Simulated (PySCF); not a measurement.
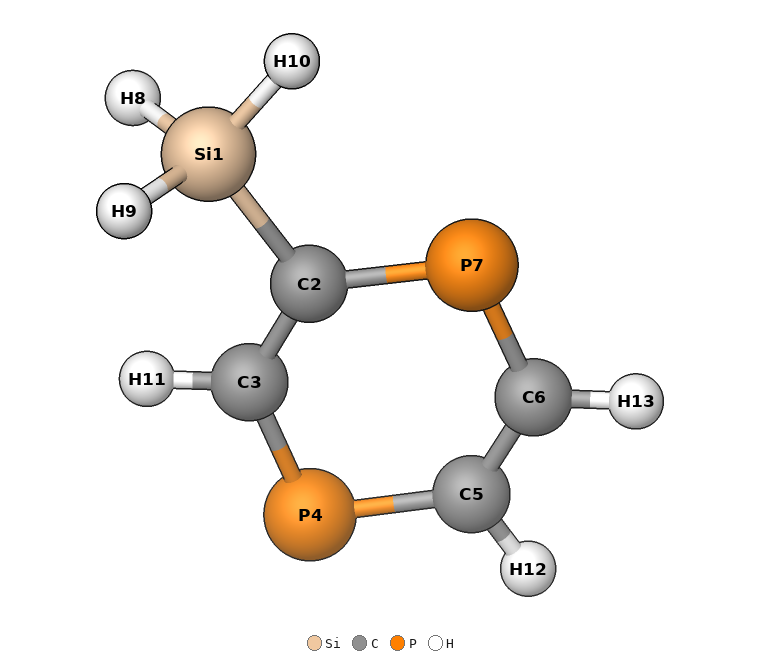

The geometry was computed by an optimisation with GFN2-xTB. No frequency run is at hand to confirm it as a minimum. Properties computed with B3LYP/pcJ-1 indirect spin-spin coupling, non-relativistic, gas phase (PySCF 2.14.0). Isotopes: 13C, 1H, 31P, 29Si.

Give the spin–spin coupling constants of these pairs, with the number of bonds between them: Si1/H10, Si1/H9, C6/P7, C2/P4, C3/P7, P4/C6, P4/H12, P4/H11, Si1/C6, P7/H12, P7/H11.

```
    pair  bonds apart  J (Hz)
Si1, H10            1  −220.3
 Si1, H9            1  −215.2
  C6, P7            1   −78.8
  C2, P4            2   −13.2
  C3, P7            2   −13.7
  P4, C6            2   −12.8
 P4, H12            2    48.2
 P4, H11            2    50.5
 Si1, C6            3    −7.6
 P7, H12            3     8.7
 P7, H11            3    10.9
```

The geometry is semi-empirical. Around P, Si such bond lengths and angles can be off by a tenth of an ångström or more and by several degrees, and values that hang on the shape move with them.

The B3LYP/pcJ-1 indirect spin-spin coupling run behind this (13 atoms in its input) needed 2.2 min of wall time on one thread of Arm Neoverse N1, with a peak memory of 1.1 GiB. The host was shared with other jobs, which can slow a run.
